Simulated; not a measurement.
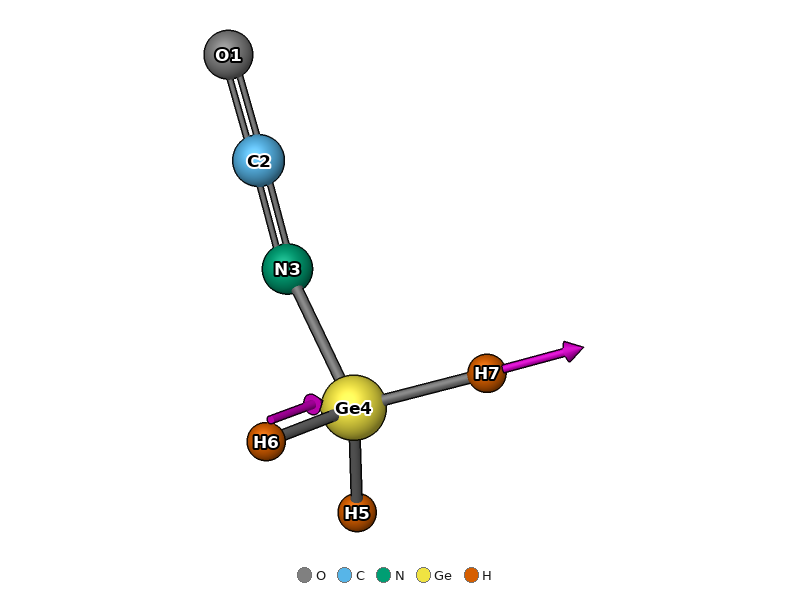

The arrows show one normal mode. Harmonic vibrations computed with RKS PBE0-D4/def2-TZVP at a stationary point of the same level.

What kind of motion is it?

Mostly out-of-phase stretching of 2 Ge–H bonds.

Estimate its harmonic wavenumber.

2179 cm⁻¹; it is mode 13 of 15 counted from the lowest.

The PBE0-D4/def2-TZVP vibrational analysis behind this (7 atoms in its input) took 85 s on 2 threads of AMD EPYC 7R13. The host was shared with other jobs. The program was a development build.
